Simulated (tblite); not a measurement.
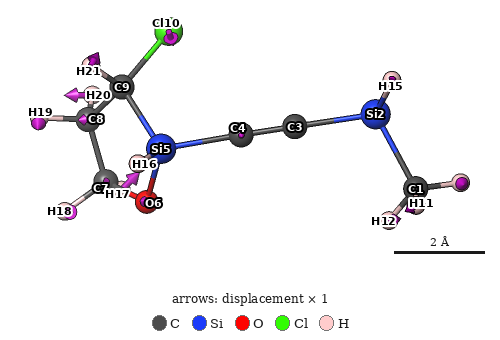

A relaxation of C$_{6}$H$_{11}$ClOSi$_{2}$. The starting structure is drawn; purple arrows show the displacements, at their true length. The two geometries are superimposed by the best rigid fit.

Style: ball-and-stick. Shown at a tilt.

Level of theory: GFN2-xTB geometry optimisation, gas phase in tblite. 

Question: What happened in the run?

Answer: After 110 geometry steps the energy has fallen by 79.2 kJ/mol. An H atom moves most after the best rigid fit: 0.68 Å. By element the largest moves are H 0.68 Å, Cl 0.53 Å, C 0.28 Å, O 0.24 Å, Si 0.05 Å. Among the contacts that change: C–Si 1.841 → 1.925 Å, O–Si 1.713 → 1.635 Å, C–C 1.456 → 1.529 Å, C–O 1.341 → 1.409 Å. Among the angles between lasting bonds that change: Si–C–H 107.0° → 117.8°, C–C–C 114.4° → 106.7°, C–Si–O 107.2° → 113.7°. Among other motions, torsion angles change about C–C by about 40°, C–O by about 35°, C–C by about 30°.

Run time: the GFN2-xTB geometry optimisation behind this (21 atoms in its input) took 1.8 s of wall time on one thread of Intel Xeon Platinum 8488C, with a peak memory of 0.18 GiB. The host was shared with other jobs.
